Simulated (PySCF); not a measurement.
**C₃H₉NSi: electronic excitations at several levels of theory**

Aim: compute the electronic excitations of C₃H₉NSi (`[SiH3]NC1CC1`) at several levels, and see how far they spread and what each costs.

The runs use PySCF 2.14.0, with density-fitted response routines of our own; the level of theory stands in each step. All values are computed, except where a source is named. Atoms are numbered from 0 throughout.

## Step 1: The molecule as given

14 atoms, charge 0, multiplicity 1; geometry from: GFN2-xTB. The atoms were then displaced at random by about 0.01 Å, so the start is not that level's minimum.

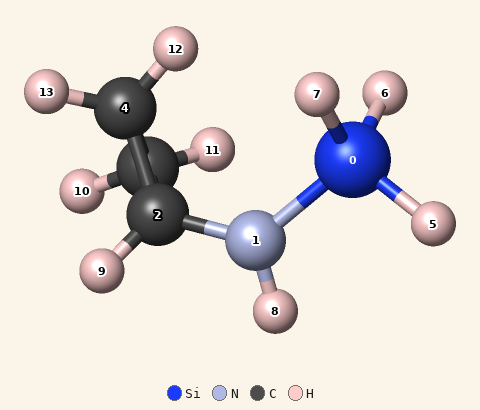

As it starts; silicon blue, nitrogen light blue, carbon dark grey, hydrogen pink, atoms numbered.

## Step 2: Optimising the geometry at PBE0-D3(BJ)/def2-SVP

The job: settings as JSON, then the geometry in Å.

```
{"job": {"xc": "PBE0", "basis": "def2-SVP", "d3": "d3bj", "grid": 1, "shake": 0.01, "kind": "geom"}, "charge": 0, "multiplicity": 1}
Si     1.898250     0.450960    -0.073560
N      0.828110    -0.176990     1.121840
C     -0.608850    -0.163620     1.103920
C     -1.341390    -0.918390     0.072130
C     -1.355640     0.573400     0.055440
H      3.208110     0.135120     0.403220
H      1.702500    -0.077550    -1.431070
H      1.673290     1.928740    -0.134290
H      1.182580    -0.943710     1.684550
H     -1.008380    -0.154200     2.127210
H     -2.287480    -1.430950     0.385100
H     -0.811430    -1.430190    -0.687910
H     -0.826860     1.078370    -0.728540
H     -2.259970     1.113950     0.374230
```

The run is started by

```console
OMP_NUM_THREADS=1 python probes_run.py task.json out
```

The driver reads the jobs from task.json and runs them one after another.

Output:

```text
step   0  E = -463.40700384  max force = 0.049018
step   1  E = -463.41331970  max force = 0.006777
step   2  E = -463.41375325  max force = 0.002149
step   3  E = -463.41387030  max force = 0.006075
step   4  E = -463.41410833  max force = 0.003694
step   5  E = -463.41445516  max force = 0.003003
step   6  E = -463.41481076  max force = 0.002937
step   7  E = -463.41512536  max force = 0.003420
step   8  E = -463.41528343  max force = 0.003422
step   9  E = -463.41541560  max force = 0.001549
step  10  E = -463.41547442  max force = 0.001362
step  11  E = -463.41567976  max force = 0.002130
step  12  E = -463.41579231  max force = 0.002151
step  13  E = -463.41603416  max force = 0.002132
step  14  E = -463.41607696  max force = 0.001394
step  15  E = -463.41612764  max force = 0.000555
step  16  E = -463.41614015  max force = 0.000375
optimisation converged
```

Wall time 90 s (1 thread of Arm Neoverse V1, shared host); peak memory 0.5 GiB.

Relaxation path:

| step | energy from step 0 (eV) | largest force component (eV/Å) |
| --- | --- | --- |
| 0 | 0.0000 | 2.5206 |
| 1 | -0.1719 | 0.3485 |
| 2 | -0.1837 | 0.1105 |
| 3 | -0.1868 | 0.3124 |
| 4 | -0.1933 | 0.1900 |
| 5 | -0.2028 | 0.1544 |
| 6 | -0.2124 | 0.1510 |
| 7 | -0.2210 | 0.1759 |
| 8 | -0.2253 | 0.1760 |
| 9 | -0.2289 | 0.0797 |
| 10 | -0.2305 | 0.0700 |
| 11 | -0.2361 | 0.1095 |
| 12 | -0.2391 | 0.1106 |
| 13 | -0.2457 | 0.1096 |
| 14 | -0.2469 | 0.0717 |
| 15 | -0.2483 | 0.0285 |
| 16 | -0.2486 | 0.0193 |

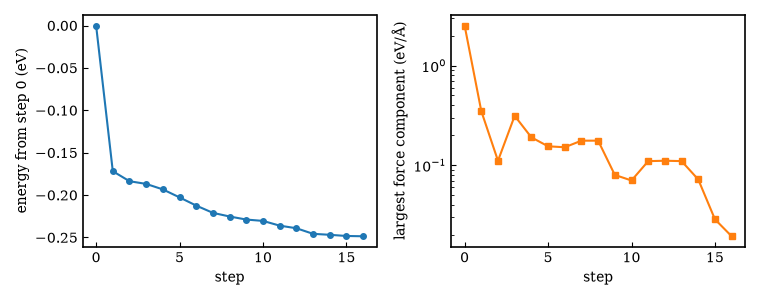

Energy and force, step by step.

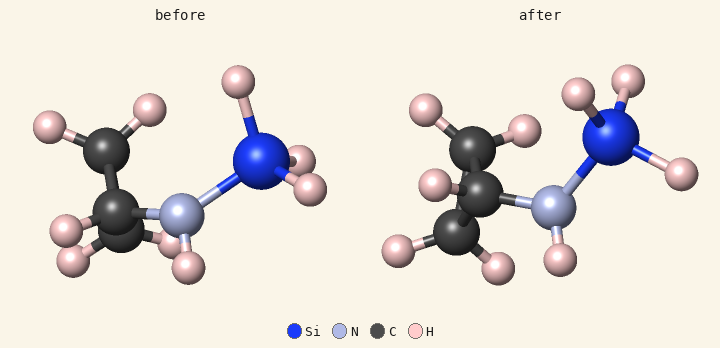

The geometry before (left) and after (right).

Distances of close pairs at the start and the end, largest changes first:

| bond | before (Å) | after (Å) | change (Å) |
| --- | --- | --- | --- |
| Si0–H5 | 1.429 | 1.494 | +0.064 |
| C3–H11 | 1.059 | 1.093 | +0.034 |
| C3–H10 | 1.121 | 1.093 | -0.027 |
| C2–C3 | 1.473 | 1.501 | +0.027 |
| Si0–H6 | 1.470 | 1.494 | +0.025 |
| C4–H12 | 1.072 | 1.093 | +0.021 |
| C2–C4 | 1.483 | 1.502 | +0.019 |
| Si0–N1 | 1.723 | 1.737 | +0.014 |

The final coordinates are the input of the step that follows.

| at the end point | value |
| --- | --- |
| point group (found at 0.08 Å tolerance) | C1 |
| rotational constants (GHz, main isotopes) | 10.910, 2.132, 1.957 |
| dipole moment (D) | 1.09 |

## Step 3: Ultraviolet spectrum: HF/def2-SVPD

The job: settings as JSON, then the geometry in Å.

```
{"job": {"kind": "uv", "xc": "HF", "basis": "def2-SVPD", "ip": true}, "charge": 0, "multiplicity": 1}
Si     1.969199     0.789138     0.077345
N      0.818273    -0.400923     0.601805
C     -0.555715    -0.100511     0.840602
C     -1.602730    -1.053252     0.342600
C     -1.417247     0.273651    -0.331431
H      3.286228     0.091647    -0.022631
H      1.574208     1.334759    -1.256700
H      2.125736     1.964015     1.000320
H      1.169037    -1.172250     1.160441
H     -0.796771     0.416667     1.782374
H     -2.493545    -1.216659     0.954693
H     -1.239162    -1.935601    -0.190123
H     -0.940440     0.272807    -1.314824
H     -2.174129     1.049080    -0.189751
```

Level: TDDFT HF/def2-SVPD, vertical, gas phase, core orbitals frozen in the response.

Output:

```text
final grid: 104896 points
cycle   1  E = -461.9345463401  dE =  8.375e-01  |g| = 3.971e-01  |ddm| = 4.774e+00
cycle   2  E = -461.9906691753  dE = -5.612e-02  |g| = 1.223e-01  |ddm| = 9.367e-01
cycle   3  E = -461.9953161711  dE = -4.647e-03  |g| = 5.244e-02  |ddm| = 4.143e-01
cycle   4  E = -461.9961147396  dE = -7.986e-04  |g| = 6.313e-03  |ddm| = 1.286e-01
cycle   5  E = -461.9961303693  dE = -1.563e-05  |g| = 1.674e-03  |ddm| = 2.845e-02
cycle   6  E = -461.9961317274  dE = -1.358e-06  |g| = 6.529e-04  |ddm| = 8.797e-03
cycle   7  E = -461.9961319010  dE = -1.736e-07  |g| = 1.855e-04  |ddm| = 2.376e-03
cycle   8  E = -461.9961319265  dE = -2.542e-08  |g| = 4.543e-05  |ddm| = 1.333e-03
cycle   9  E = -461.9961319281  dE = -1.632e-09  |g| = 1.218e-05  |ddm| = 2.952e-04
cycle  10  E = -461.9961319282  dE = -1.294e-10  |g| = 4.151e-06  |ddm| = 7.009e-05
converged SCF energy = -461.9961319282

Static polarisability (au): isotropic 65.598, principal 59.004 62.858 74.932

Singlet excitations
state   eV       nm        f      main configurations
  1   7.4222    167.0   0.00767   H->L 0.29, H->L+1 0.28, H->L+3 0.22
  2   8.5532    145.0   0.01747   H->L 0.29, H->L+2 0.18, H->L+3 0.11
  3   8.7105    142.3   0.04821   H->L+5 0.32, H->L+2 0.21, H->L 0.13
  4   8.8026    140.8   0.01472   H->L+4 0.45, H->L+1 0.25
  5   8.8499    140.1   0.01413   H->L+5 0.35, H->L+2 0.17, H->L+4 0.11
  6   9.0587    136.9   0.02507   H->L+3 0.34, H->L+4 0.11, H->L+1 0.10
  7   9.1243    135.9   0.01104   H-1->L+1 0.29, H-1->L 0.21, H-1->L+4 0.15
  8   9.4132    131.7   0.10617   H->L+6 0.63, H->L+2 0.10
  9   9.7144    127.6   0.02457   H-1->L+3 0.26, H-1->L+2 0.10, H->L+7 0.10
 10   9.7434    127.2   0.00931   H-1->L+2 0.52, H-1->L+3 0.17

Triplet excitations (Tamm-Dancoff, eV): 6.9599 8.0228 8.2041 8.2860
Vertical ionisation energy (delta-SCF) = 7.9318 eV
```

It took 18 s on 1 thread of Arm Neoverse V1, shared host; peak memory 0.71 GiB.

Frontier orbitals and where they lie:

| orbital | eV | atoms |
| --- | --- | --- |
| HOMO−3 | -12.84 | Si0 40 %, H5 31 %, H6 18 % |
| HOMO−2 | -12.03 | C4 23 %, C3 22 %, Si0 13 % |
| HOMO−1 | -11.27 | C2 33 %, C4 20 %, C3 17 % |
| HOMO | -10.11 | N1 46 %, C2 10 %, C3 10 % |
| LUMO | 2.59 | Si0 58 %, H5 7 %, H8 6 % |
| LUMO+1 | 3.07 | C3 21 %, Si0 15 %, H10 12 % |
| LUMO+2 | 3.35 | C4 26 %, H13 19 %, Si0 12 % |

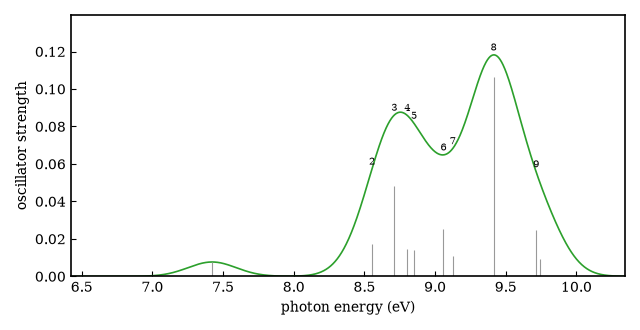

Absorption spectrum from the 10 singlet states computed; above the last one it falls off for lack of states. Lines are broadened to a width of 0.40 eV (Gaussian).

Ground-state properties from the same run:

| property | computed |
| --- | --- |
| dipole moment (D) | 1.05 |
| polarisability (Å³) | 9.72 |
| HOMO–LUMO gap (eV) | 12.70 |
| −ε(HOMO) (eV) | 10.11 |

## Step 4: Excited states and response: LDA/def2-SVPD

Same as in step 3 but for these lines:

```diff
@@ -1,2 +1,2 @@
-{"job": {"kind": "uv", "xc": "HF", "basis": "def2-SVPD", "ip": true}, "charge": 0, "multiplicity": 1}
+{"job": {"kind": "uv", "xc": "LDA", "basis": "def2-SVPD", "ip": true}, "charge": 0, "multiplicity": 1}
 Si     1.969199     0.789138     0.077345
```

With the program's defaults for keys left out, this is: TDDFT LDA/def2-SVPD, vertical, gas phase, core orbitals frozen in the response.

Output:

```text
coarse grid: 11528 points
cycle   1  E = -460.8606612646  dE =  3.084e-01  |g| = 5.431e-01  |ddm| = 5.057e+00
cycle   2  E = -460.6569312612  dE =  2.037e-01  |g| = 1.056e+00  |ddm| = 2.061e+00
cycle   3  E = -460.9352657616  dE = -2.783e-01  |g| = 1.265e-01  |ddm| = 1.476e+00
cycle   4  E = -460.9385262682  dE = -3.261e-03  |g| = 6.241e-02  |ddm| = 2.531e-01
cycle   5  E = -460.9394354005  dE = -9.091e-04  |g| = 8.256e-03  |ddm| = 8.844e-02
cycle   6  E = -460.9394550081  dE = -1.961e-05  |g| = 2.025e-03  |ddm| = 2.413e-02
cycle   7  E = -460.9394562100  dE = -1.202e-06  |g| = 3.109e-04  |ddm| = 4.894e-03
final grid: 104896 points
cycle   8  E = -461.0190683197  dE = -4.737e-05  |g| = 3.306e-03  |ddm| = 1.247e-01
cycle   9  E = -461.0190628020  dE =  5.518e-06  |g| = 5.719e-03  |ddm| = 1.124e-02
cycle  10  E = -461.0190710359  dE = -8.234e-06  |g| = 6.504e-04  |ddm| = 6.990e-03
cycle  11  E = -461.0190711135  dE = -7.759e-08  |g| = 3.311e-04  |ddm| = 1.361e-03
cycle  12  E = -461.0190711383  dE = -2.479e-08  |g| = 4.927e-05  |ddm| = 4.672e-04
cycle  13  E = -461.0190711389  dE = -6.307e-10  |g| = 1.019e-05  |ddm| = 1.321e-04
converged SCF energy = -461.0190711389

Static polarisability (au): isotropic 75.159, principal 66.506 70.145 88.827

Singlet excitations
state   eV       nm        f      main configurations
  1   5.2741    235.1   0.01176   H->L 0.99
  2   5.9594    208.0   0.00824   H->L+1 0.98
  3   6.1406    201.9   0.01656   H->L+2 0.99
  4   6.2522    198.3   0.02070   H->L+3 0.99
  5   6.3903    194.0   0.02274   H->L+4 0.94
  6   6.5393    189.6   0.03961   H->L+5 0.82, H->L+6 0.16
  7   6.6618    186.1   0.00607   H-1->L 0.95
  8   6.7361    184.1   0.01776   H->L+6 0.73, H->L+5 0.15
  9   7.2101    172.0   0.00381   H-2->L 0.98
 10   7.3426    168.9   0.01360   H-1->L+1 0.99

Triplet excitations (Tamm-Dancoff, eV): 5.0848 5.8130 6.0451 6.1436
Vertical ionisation energy (delta-SCF) = 8.7315 eV
```

Wall time 34 s (1 thread of Arm Neoverse V1, shared host); peak memory 0.53 GiB.

In short: HOMO -5.66 eV, LUMO -0.46 eV; lowest singlet 5.27 eV.

## Step 5: Excited states and response: PBE/def2-SVPD

Same as in step 4 but for these lines:

```diff
@@ -1,2 +1,2 @@
-{"job": {"kind": "uv", "xc": "LDA", "basis": "def2-SVPD", "ip": true}, "charge": 0, "multiplicity": 1}
+{"job": {"kind": "uv", "xc": "PBE", "basis": "def2-SVPD", "ip": true}, "charge": 0, "multiplicity": 1}
 Si     1.969199     0.789138     0.077345
```

Method: TDDFT PBE/def2-SVPD, vertical, gas phase, core orbitals frozen in the response.

Output:

```text
coarse grid: 11528 points
cycle   1  E = -463.2111471403  dE =  3.102e-01  |g| = 5.280e-01  |ddm| = 4.974e+00
cycle   2  E = -463.0332434503  dE =  1.779e-01  |g| = 9.957e-01  |ddm| = 2.047e+00
cycle   3  E = -463.2816395837  dE = -2.484e-01  |g| = 1.199e-01  |ddm| = 1.455e+00
cycle   4  E = -463.2846589729  dE = -3.019e-03  |g| = 5.839e-02  |ddm| = 2.541e-01
cycle   5  E = -463.2854727659  dE = -8.138e-04  |g| = 7.045e-03  |ddm| = 8.507e-02
cycle   6  E = -463.2854868459  dE = -1.408e-05  |g| = 1.622e-03  |ddm| = 1.974e-02
cycle   7  E = -463.2854876196  dE = -7.737e-07  |g| = 2.460e-04  |ddm| = 4.188e-03
final grid: 104896 points
cycle   8  E = -463.3624011677  dE = -2.708e-05  |g| = 1.186e-02  |ddm| = 1.317e-01
cycle   9  E = -463.3623209420  dE =  8.023e-05  |g| = 2.133e-02  |ddm| = 3.937e-02
cycle  10  E = -463.3624364044  dE = -1.155e-04  |g| = 2.180e-03  |ddm| = 2.681e-02
cycle  11  E = -463.3624375123  dE = -1.108e-06  |g| = 4.016e-04  |ddm| = 3.190e-03
cycle  12  E = -463.3624375509  dE = -3.861e-08  |g| = 5.198e-05  |ddm| = 9.674e-04
cycle  13  E = -463.3624375517  dE = -7.706e-10  |g| = 1.321e-05  |ddm| = 1.454e-04
converged SCF energy = -463.3624375517

Static polarisability (au): isotropic 73.724, principal 65.118 68.849 87.205

Singlet excitations
state   eV       nm        f      main configurations
  1   5.3442    232.0   0.01245   H->L 0.99
  2   5.9387    208.8   0.00874   H->L+1 0.98
  3   6.1426    201.8   0.02297   H->L+2 0.98
  4   6.2782    197.5   0.01389   H->L+3 0.98
  5   6.3446    195.4   0.01859   H->L+4 0.96
  6   6.4913    191.0   0.03004   H->L+5 0.94
  7   6.7189    184.5   0.00741   H-1->L 0.98
  8   6.7835    182.8   0.02303   H->L+6 0.90
  9   7.2733    170.5   0.00092   H-2->L 0.91
 10   7.3055    169.7   0.01918   H-1->L+1 0.91

Triplet excitations (Tamm-Dancoff, eV): 5.1298 5.7637 6.0251 6.1441
Vertical ionisation energy (delta-SCF) = 8.5831 eV
```

Run time: 47 s. Hardware: 1 thread of Arm Neoverse V1, shared host; peak memory 0.64 GiB.

In short: HOMO -5.54 eV, LUMO -0.27 eV; lowest singlet 5.34 eV.

## Step 6: TDDFT and polarisability: B3LYP/def2-SVPD

Same as in step 5 but for these lines:

```diff
@@ -1,2 +1,2 @@
-{"job": {"kind": "uv", "xc": "PBE", "basis": "def2-SVPD", "ip": true}, "charge": 0, "multiplicity": 1}
+{"job": {"kind": "uv", "xc": "B3LYP", "basis": "def2-SVPD", "ip": true}, "charge": 0, "multiplicity": 1}
 Si     1.969199     0.789138     0.077345
```

Level: TDDFT B3LYP/def2-SVPD, vertical, gas phase, core orbitals frozen in the response.

Output:

```text
coarse grid: 11528 points
cycle   1  E = -463.6603110233  dE =  3.932e-01  |g| = 4.353e-01  |ddm| = 4.935e+00
cycle   2  E = -463.6131237939  dE =  4.719e-02  |g| = 6.263e-01  |ddm| = 1.379e+00
cycle   3  E = -463.7068589708  dE = -9.374e-02  |g| = 6.549e-02  |ddm| = 8.424e-01
cycle   4  E = -463.7076123679  dE = -7.534e-04  |g| = 3.565e-02  |ddm| = 1.384e-01
cycle   5  E = -463.7079205679  dE = -3.082e-04  |g| = 3.665e-03  |ddm| = 4.782e-02
cycle   6  E = -463.7079238569  dE = -3.289e-06  |g| = 6.777e-04  |ddm| = 9.526e-03
final grid: 104896 points
cycle   7  E = -463.7740900071  dE = -3.110e-05  |g| = 4.796e-03  |ddm| = 9.805e-02
cycle   8  E = -463.7740844857  dE =  5.521e-06  |g| = 6.762e-03  |ddm| = 1.573e-02
cycle   9  E = -463.7740960284  dE = -1.154e-05  |g| = 5.666e-04  |ddm| = 8.219e-03
cycle  10  E = -463.7740960932  dE = -6.488e-08  |g| = 2.090e-04  |ddm| = 9.789e-04
cycle  11  E = -463.7740961031  dE = -9.849e-09  |g| = 3.145e-05  |ddm| = 3.311e-04
cycle  12  E = -463.7740961034  dE = -2.831e-10  |g| = 6.411e-06  |ddm| = 9.505e-05
converged SCF energy = -463.7740961034

Static polarisability (au): isotropic 71.260, principal 63.354 67.155 83.272

Singlet excitations
state   eV       nm        f      main configurations
  1   5.8548    211.8   0.01129   H->L 0.98
  2   6.5346    189.7   0.01150   H->L+1 0.97
  3   6.7664    183.2   0.01122   H->L+2 0.80, H->L+3 0.09, H->L+5 0.08
  4   6.8802    180.2   0.00794   H->L+4 0.75, H->L+5 0.18
  5   6.8917    179.9   0.03851   H->L+3 0.86
  6   7.1014    174.6   0.03252   H->L+5 0.64, H->L+4 0.24
  7   7.3524    168.6   0.01086   H-1->L 0.87, H->L+6 0.10
  8   7.3644    168.4   0.03075   H->L+6 0.83, H-1->L 0.10
  9   7.9468    156.0   0.00581   H-1->L+1 0.47, H-2->L 0.26, H-1->L+2 0.14
 10   7.9709    155.5   0.00723   H-2->L 0.54, H-1->L+1 0.29, H->L+7 0.11

Triplet excitations (Tamm-Dancoff, eV): 5.6101 6.3522 6.6542 6.7318
Vertical ionisation energy (delta-SCF) = 8.8366 eV
```

It took 43 s on 1 thread of Arm Neoverse V1, shared host; peak memory 0.77 GiB.

Key values: HOMO -6.65 eV, LUMO 0.26 eV; lowest singlet 5.85 eV.

## Step 7: TDDFT and polarisability: PBE0/def2-SVPD

Same as in step 6 but for these lines:

```diff
@@ -1,2 +1,2 @@
-{"job": {"kind": "uv", "xc": "B3LYP", "basis": "def2-SVPD", "ip": true}, "charge": 0, "multiplicity": 1}
+{"job": {"kind": "uv", "xc": "PBE0", "basis": "def2-SVPD", "ip": true}, "charge": 0, "multiplicity": 1}
 Si     1.969199     0.789138     0.077345
```

Method: TDDFT PBE0/def2-SVPD, vertical, gas phase, core orbitals frozen in the response.

Output:

```text
coarse grid: 11528 points
cycle   1  E = -463.3272085067  dE =  4.126e-01  |g| = 3.741e-01  |ddm| = 4.793e+00
cycle   2  E = -463.3060098958  dE =  2.120e-02  |g| = 4.870e-01  |ddm| = 1.152e+00
cycle   3  E = -463.3622680052  dE = -5.626e-02  |g| = 5.033e-02  |ddm| = 6.562e-01
cycle   4  E = -463.3626756797  dE = -4.077e-04  |g| = 2.918e-02  |ddm| = 1.127e-01
cycle   5  E = -463.3628819127  dE = -2.062e-04  |g| = 2.917e-03  |ddm| = 4.220e-02
cycle   6  E = -463.3628839494  dE = -2.037e-06  |g| = 5.044e-04  |ddm| = 8.219e-03
final grid: 104896 points
cycle   7  E = -463.4200278338  dE = -2.428e-05  |g| = 6.925e-03  |ddm| = 8.850e-02
cycle   8  E = -463.4200190644  dE =  8.769e-06  |g| = 9.214e-03  |ddm| = 2.103e-02
cycle   9  E = -463.4200401578  dE = -2.109e-05  |g| = 7.293e-04  |ddm| = 1.136e-02
cycle  10  E = -463.4200402751  dE = -1.173e-07  |g| = 2.015e-04  |ddm| = 1.273e-03
cycle  11  E = -463.4200402844  dE = -9.313e-09  |g| = 2.952e-05  |ddm| = 3.827e-04
cycle  12  E = -463.4200402846  dE = -2.192e-10  |g| = 7.665e-06  |ddm| = 1.037e-04
converged SCF energy = -463.4200402846

Static polarisability (au): isotropic 70.700, principal 62.821 66.587 82.691

Singlet excitations
state   eV       nm        f      main configurations
  1   6.0260    205.7   0.01157   H->L 0.97
  2   6.7828    182.8   0.01160   H->L+1 0.93
  3   6.9854    177.5   0.00758   H->L+2 0.51, H->L+4 0.18, H->L+5 0.14
  4   7.0890    174.9   0.00751   H->L+4 0.65, H->L+2 0.27
  5   7.1740    172.8   0.04465   H->L+3 0.81, H->L+5 0.09
  6   7.3848    167.9   0.03839   H->L+5 0.68, H->L+4 0.13, H->L+2 0.11
  7   7.5449    164.3   0.03005   H->L+6 0.87
  8   7.5879    163.4   0.01303   H-1->L 0.92
  9   8.1854    151.5   0.00713   H-2->L 0.60, H->L+7 0.21
 10   8.2065    151.1   0.00188   H->L+7 0.63, H-1->L+2 0.14

Triplet excitations (Tamm-Dancoff, eV): 5.7421 6.5616 6.8274 6.9148
Vertical ionisation energy (delta-SCF) = 8.8154 eV
```

Wall time 43 s (1 thread of Arm Neoverse V1, shared host); peak memory 0.77 GiB.

In short: HOMO -6.87 eV, LUMO 0.51 eV; lowest singlet 6.03 eV.

## Step 8: Ultraviolet spectrum: BHandHLYP/def2-SVPD

Same as in step 7 but for these lines:

```diff
@@ -1,2 +1,2 @@
-{"job": {"kind": "uv", "xc": "PBE0", "basis": "def2-SVPD", "ip": true}, "charge": 0, "multiplicity": 1}
+{"job": {"kind": "uv", "xc": "BHandHLYP", "basis": "def2-SVPD", "ip": true}, "charge": 0, "multiplicity": 1}
 Si     1.969199     0.789138     0.077345
```

With the program's defaults for keys left out, this is: TDDFT BHandHLYP/def2-SVPD, vertical, gas phase, core orbitals frozen in the response.

Output:

```text
coarse grid: 11528 points
cycle   1  E = -463.5636984852  dE =  5.431e-01  |g| = 3.297e-01  |ddm| = 4.680e+00
cycle   2  E = -463.5775458743  dE = -1.385e-02  |g| = 2.697e-01  |ddm| = 8.838e-01
cycle   3  E = -463.5935035963  dE = -1.596e-02  |g| = 5.223e-02  |ddm| = 4.022e-01
cycle   4  E = -463.5940678604  dE = -5.643e-04  |g| = 1.922e-02  |ddm| = 9.711e-02
cycle   5  E = -463.5941588095  dE = -9.095e-05  |g| = 2.743e-03  |ddm| = 3.243e-02
cycle   6  E = -463.5941607020  dE = -1.893e-06  |g| = 3.089e-04  |ddm| = 5.956e-03
final grid: 104896 points
cycle   7  E = -463.6373865067  dE = -1.454e-05  |g| = 2.319e-03  |ddm| = 5.632e-02
cycle   8  E = -463.6373867687  dE = -2.619e-07  |g| = 2.223e-03  |ddm| = 7.950e-03
cycle   9  E = -463.6373879759  dE = -1.207e-06  |g| = 1.840e-04  |ddm| = 2.711e-03
cycle  10  E = -463.6373879817  dE = -5.824e-09  |g| = 1.296e-04  |ddm| = 6.205e-04
cycle  11  E = -463.6373879857  dE = -4.012e-09  |g| = 1.613e-05  |ddm| = 1.831e-04
cycle  12  E = -463.6373879858  dE = -8.595e-11  |g| = 3.745e-06  |ddm| = 5.165e-05
converged SCF energy = -463.6373879858

Static polarisability (au): isotropic 68.437, principal 61.146 64.989 79.175

Singlet excitations
state   eV       nm        f      main configurations
  1   6.5200    190.2   0.00990   H->L 0.78, H->L+1 0.13
  2   7.4177    167.1   0.01557   H->L+1 0.65, H->L 0.15, H->L+2 0.09
  3   7.6226    162.7   0.00870   H->L+2 0.40, H->L+3 0.35, H->L+1 0.10
  4   7.6645    161.8   0.01211   H->L+5 0.68
  5   7.7436    160.1   0.03759   H->L+4 0.54, H->L+3 0.24, H->L+2 0.10
  6   7.9846    155.3   0.02992   H->L+4 0.30, H->L+2 0.26, H->L+5 0.17
  7   8.1537    152.1   0.01138   H-1->L 0.77, H-1->L+1 0.09
  8   8.1998    151.2   0.05806   H->L+6 0.87
  9   8.7281    142.1   0.00535   H-1->L+2 0.38, H-2->L 0.17, H-1->L+3 0.16
 10   8.8016    140.9   0.01044   H->L+8 0.47, H-1->L+2 0.20, H-1->L+3 0.09

Triplet excitations (Tamm-Dancoff, eV): 6.2064 7.1634 7.4276 7.4689
Vertical ionisation energy (delta-SCF) = 8.8553 eV
```

Run time: 45 s. Hardware: 1 thread of Arm Neoverse V1, shared host; peak memory 0.77 GiB.

In short: HOMO -8.13 eV, LUMO 1.13 eV; lowest singlet 6.52 eV.

[end of part 1 of 2]
